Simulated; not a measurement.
CH₈F₂Si: several calculations on one system

**1. Relaxation**

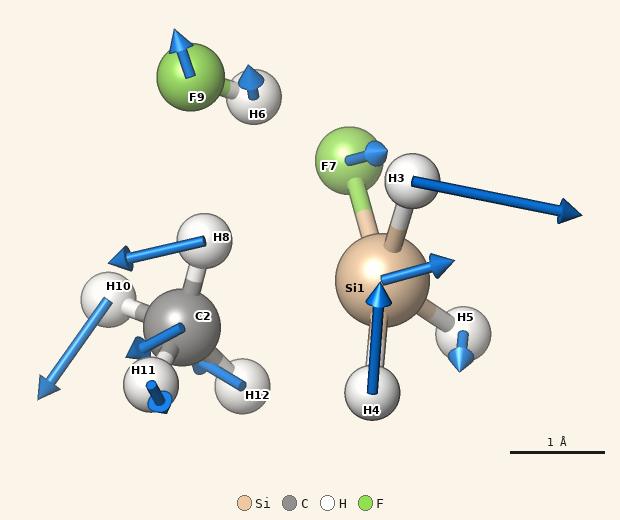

This is a relaxation of CH8F2Si (started from a transition state, displaced along its imaginary mode). The starting structure is drawn; blue arrows show the displacements, at their true length. The two geometries are superimposed by the best rigid fit.

Style: ball-and-stick. Shown face on.

Computed with RKS PBE0-D4/def2-TZVP. Settings: force threshold 0.005 eV/Å; at most 200 steps.

Atoms of which element are displaced furthest, and by how much?

Hydrogen: up to 1.90 Å, against 0.85 Å for silicon.

What did the optimiser do to the structure, and how much energy did it gain?

The atom that moves furthest after the best rigid fit is H3 (1.90 Å). By element the largest moves are H 1.90 Å, Si 0.85 Å, C 0.80 Å, F 0.77 Å. Among the contacts that change: Si1–H8 1.950 → 3.767 Å, Si1–C2 2.221 → 3.800 Å, Si1–H12 2.107 → 3.520 Å, Si1–F7 1.821 → 1.619 Å. Bond angles that change, for instance: H4–Si1–F7 163.8° → 107.6°, H5–Si1–F7 84.8° → 107.4°, H3–Si1–F7 88.8° → 106.9°. Over 44 accepted moves (48 points after the start) the energy falls by 62.0 kcal/mol. The largest force component goes from 4.8 to 0.0028 eV/Å. The line search rejected the trial steps at points 24, 25, 28, 39 of the run, counted from 0.

**2. Relaxation**

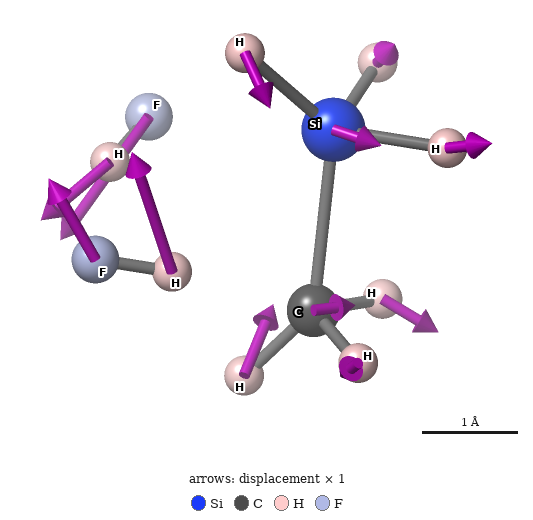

A relaxation of CH8F2Si (started from a transition state, displaced along its imaginary mode). The starting structure is drawn; purple arrows show the displacements, at their true length. The two geometries are superimposed by the best rigid fit.

Style: ball-and-stick. Shown face on.

Computed with RKS PBE0-D4/def2-TZVP. (force threshold 0.005 eV/Å; at most 200 steps)

Question: What happened in the run?

Answer: Over 30 accepted moves (32 points after the start) the energy falls by 2.181 eV. The largest force component goes from 9.5 to 0.0031 eV/Å. The line search rejected the trial steps at points 13, 17 of the run, counted from 0. The atom that moves furthest after the best rigid fit is an F atom (1.72 Å). By element the largest moves are F 1.72 Å, H 1.48 Å, Si 0.56 Å, C 0.53 Å. Some distances before and after: F–Si 2.331 → 4.094 Å, C–H 1.616 → 3.185 Å, F–H 0.832 → 0.939 Å, C–Si 1.936 → 1.860 Å. Bond angles that change, for instance: Si–C–H 138.0° → 111.0°, Si–C–H 86.2° → 109.8°, C–Si–H 92.6° → 112.7°. The run took about 5 core-minutes on a shared host.

**3. Reaction**

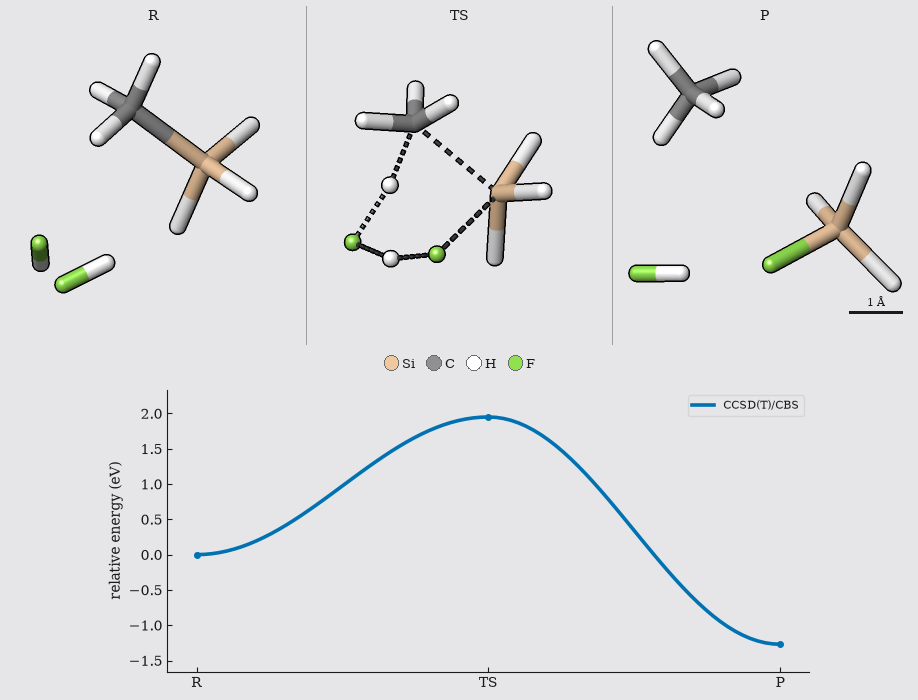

A reaction step of CH$_{8}$F$_{2}$Si, with its energy diagram. Style: stick. Shown face on. Dashed sticks mark bonds that form or break.

Stationary points at PBE0-D4/def2-TZVP, single-point energies with CCSD(T)/CBS (def2-TZVPP where no basis is named). The energies are electronic, without zero-point or thermal terms, and both ends are the minima reached downhill from the saddle, with any fragments still in contact. CCSD(T)/CBS stands for a frozen-core estimate: MP2 correlation extrapolated from def2-TZVPP and def2-QZVPP, CCSD(T) minus MP2 from the smaller set.

### Describe the step and its energetics.

Counted by bonded pieces, R holds CH₆Si + HF + HF and P holds CH₄ + HF + SiH₃F. From R over the saddle to P, bonds form: F–Si (4.09 → 2.07 → 1.62 Å), C–H (3.19 → 1.29 → 1.09 Å), F–H (1.72 → 1.17 → 0.93 Å). Bonds break: C–Si (1.86 → 2.08 → 3.80 Å), F–H (0.93 → 1.11 → 1.78 Å), F–H (0.94 → 1.29 → 2.63 Å). The saddle has one imaginary mode, 1138i cm⁻¹. With CCSD(T)/CBS the barrier is 1.95 eV from R and 3.22 eV from P, and P lies 1.27 eV below R.
